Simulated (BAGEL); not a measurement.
**HF/STO-3G (density fitting with qzvpp-jkfit) run of CH4MgOS (SMILES C[O][Mg][SH])**

Aim: the vertical ionisation energy of CH4MgOS at HF/STO-3G (density fitting with qzvpp-jkfit), from 2 runs. 

The results are computed with BAGEL 1.2.2.

3 further runs of the same task are left out: 3 that didn't finish.

## (1) Starting point

CH4MgOS: 8 atoms, total charge 0, spin state singlet. SMILES: `C[O][Mg][SH]`. The coordinates come from a PBE0-D4/def2-TZVP relaxation.

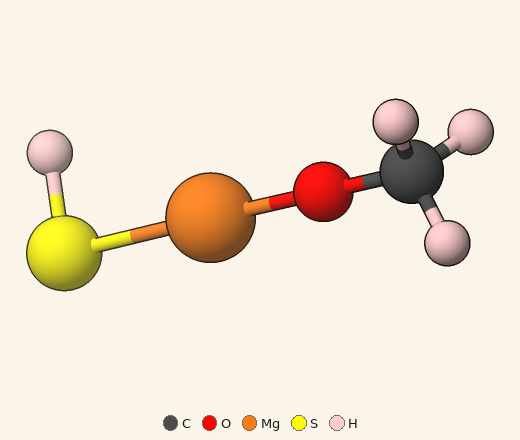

The structure, seen from a chosen angle (carbon dark grey, oxygen red, magnesium orange, sulfur yellow, hydrogen pink).

## (2) A single-point energy at HF/STO-3G (density fitting with qzvpp-jkfit)

The input, calc.json:

```json
{ "bagel": [

{
  "title": "molecule",
  "basis": "sto-3g",
  "df_basis": "qzvpp-jkfit",
  "angstrom": true,
  "geometry": [
    { "atom": "C", "xyz": [    0.864900,    1.554500,    0.080200 ] },
    { "atom": "O", "xyz": [    0.310600,    0.299200,   -0.033200 ] },
    { "atom": "Mg", "xyz": [   -0.394900,   -1.300800,   -0.177400 ] },
    { "atom": "S", "xyz": [   -1.291600,   -3.391500,   -0.374100 ] },
    { "atom": "H", "xyz": [    0.288600,    2.305400,   -0.478900 ] },
    { "atom": "H", "xyz": [    0.903900,    1.888800,    1.126700 ] },
    { "atom": "H", "xyz": [    1.893400,    1.581100,   -0.307100 ] },
    { "atom": "H", "xyz": [   -2.482600,   -2.993900,    0.107900 ] }
  ]
},
{ "title": "hf" },
{ "title": "print", "file": "orbitals.molden", "orbitals": true }

]}
```

On the command line:

```bash
BAGEL_NUM_THREADS=1 BAGEL calc.json > calc.out
```

Standard output:

```text
* using 1 threads per process

  ===============================================================
  ===============================================================

  *** Geometry ***

  { "atom" : "C", "xyz" : [      1.634424,      2.937579,      0.151556 ] },
  { "atom" : "O", "xyz" : [      0.586949,      0.565406,     -0.062739 ] },
  { "atom" : "Mg", "xyz" : [     -0.746253,     -2.458156,     -0.335237 ] },
  { "atom" : "S", "xyz" : [     -2.440770,     -6.409006,     -0.706947 ] },
  { "atom" : "H", "xyz" : [      0.545375,      4.356575,     -0.904990 ] },
  { "atom" : "H", "xyz" : [      1.708123,      3.569315,      2.129154 ] },
  { "atom" : "H", "xyz" : [      3.578007,      2.987846,     -0.580335 ] },
  { "atom" : "H", "xyz" : [     -4.691434,     -5.657651,      0.203901 ] },

  Number of auxiliary basis functions:      464

  Since a DF basis is specified, we compute 2- and 3-index integrals:
    o Being stored without compression. Storage requirement is 0.004 GB

  Number of basis functions:       32
  Number of electrons      :       46

    * METHOD: MOLECULE                             0.21

  *** RHF ***

  === Nuclear Repulsion ===
   165.8794127072

      * DIIS with orbital gradients will be used.

  === RHF iteration (sto-3g) ===
      0       -703.79721160          0.01776914           0.02
      1       -703.89941426          0.00441110           0.02
      2       -703.90609724          0.00091447           0.02
      3       -703.90653370          0.00013894           0.02
      4       -703.90654625          0.00003186           0.02
      5       -703.90654682          0.00000464           0.02
      6       -703.90654684          0.00000076           0.02
      7       -703.90654684          0.00000018           0.02
      8       -703.90654684          0.00000004           0.02
      9       -703.90654684          0.00000001           0.02
    * SCF iteration converged.

    * Permanent dipole moment:
           (    0.022455,    -0.358921,    -0.091468) a.u.

    * METHOD: HF                                   0.35

    * METHOD: PRINT                                0.00

  ===============================================================
```

Wall time 0.85 s (1 thread of Intel Xeon Platinum 8259CL at 2.50GHz (Skylake/Cascade Lake), shared host); peak memory 0.08 GiB.

## (3) The doublet cation, same level

The input, job.json:

```json
{ "bagel" : [

{
  "title" : "molecule",
  "basis" : "sto-3g",
  "df_basis" : "qzvpp-jkfit",
  "angstrom" : "true",
  "geometry" : [
    { "atom" : "C", "xyz" : [       0.864900,       1.554500,       0.080200 ] },
    { "atom" : "O", "xyz" : [       0.310600,       0.299200,      -0.033200 ] },
    { "atom" : "Mg", "xyz" : [      -0.394900,      -1.300800,      -0.177400 ] },
    { "atom" : "S", "xyz" : [      -1.291600,      -3.391500,      -0.374100 ] },
    { "atom" : "H", "xyz" : [       0.288600,       2.305400,      -0.478900 ] },
    { "atom" : "H", "xyz" : [       0.903900,       1.888800,       1.126700 ] },
    { "atom" : "H", "xyz" : [       1.893400,       1.581100,      -0.307100 ] },
    { "atom" : "H", "xyz" : [      -2.482600,      -2.993900,       0.107900 ] }
  ]
},

{ "title" : "uhf", "charge" : 1, "nopen" : 1 },

{ "title" : "print", "file" : "orbitals.molden", "orbitals" : "true" }

]}
```

On the command line:

```bash
BAGEL_NUM_THREADS=1 BAGEL job.json > job.out
```

Standard output:

```text
* using 1 threads per process

  ===============================================================
  ===============================================================

  *** Geometry ***

  { "atom" : "C", "xyz" : [      1.634424,      2.937579,      0.151556 ] },
  { "atom" : "O", "xyz" : [      0.586949,      0.565406,     -0.062739 ] },
  { "atom" : "Mg", "xyz" : [     -0.746253,     -2.458156,     -0.335237 ] },
  { "atom" : "S", "xyz" : [     -2.440770,     -6.409006,     -0.706947 ] },
  { "atom" : "H", "xyz" : [      0.545375,      4.356575,     -0.904990 ] },
  { "atom" : "H", "xyz" : [      1.708123,      3.569315,      2.129154 ] },
  { "atom" : "H", "xyz" : [      3.578007,      2.987846,     -0.580335 ] },
  { "atom" : "H", "xyz" : [     -4.691434,     -5.657651,      0.203901 ] },

  Number of auxiliary basis functions:      464

  Since a DF basis is specified, we compute 2- and 3-index integrals:
    o Being stored without compression. Storage requirement is 0.004 GB

  Number of basis functions:       32
  Number of electrons      :       46

    * METHOD: MOLECULE                             0.20

  *** Open-shell HF ***

  === Nuclear Repulsion ===
   165.8794127072

      * DIIS with orbital gradients will be used.

  === UHF iteration (sto-3g) ===
      0       -703.62691138          0.03561232           0.05
      1       -703.73173757          0.01134142           0.05
      2       -703.74312731          0.00417358           0.05
      3       -703.74462010          0.00072647           0.05
      4       -703.74485607          0.00014699           0.05
      5       -703.74488592          0.00006326           0.05
      6       -703.74489741          0.00001757           0.05
      7       -703.74489960          0.00000439           0.05
      8       -703.74490016          0.00000109           0.05
      9       -703.74490031          0.00000038           0.05
     10       -703.74490037          0.00000025           0.05
     11       -703.74490040          0.00000010           0.05
     12       -703.74490041          0.00000002           0.05
     13       -703.74490041          0.00000001           0.05
     14       -703.74490041          0.00000001           0.05
    * SCF iteration converged.

    * S^2 (UHF) is 0.7551

    * Permanent dipole moment:
           (    1.532731,     2.441257,     0.071063) a.u.

    * METHOD: UHF                                  0.82

    * METHOD: PRINT                                0.00

  ===============================================================
```

It took 1.3 s on 1 thread of Intel Xeon Platinum 8259CL at 2.50GHz (Skylake/Cascade Lake), shared host; peak memory 0.08 GiB.

## (4) Results

At HF/STO-3G (density fitting with qzvpp-jkfit):

| quantity | value |
| --- | --- |
| singlet CH4MgOS: total energy | -703.90655 Eh |
| singlet CH4MgOS: dipole moment | 0.94 D |
| singlet CH4MgOS: HOMO energy | -5.63 eV |
| singlet CH4MgOS: LUMO energy | 9.24 eV |
| singlet CH4MgOS: HOMO–LUMO gap | 14.87 eV |
| doublet cation: total energy | -703.74490 Eh |
| doublet cation: ⟨S²⟩ | 0.755 |
| vertical ionisation energy (to the doublet cation) | 4.399 eV |

**Reading.** The vertical ionisation energy comes to 4.40 eV (101 kcal/mol). −ε(HOMO) before ionisation, 5.63 eV, is 1.23 eV above this ionisation energy. In a minimal basis such a difference can be off by several eV, whatever the method.
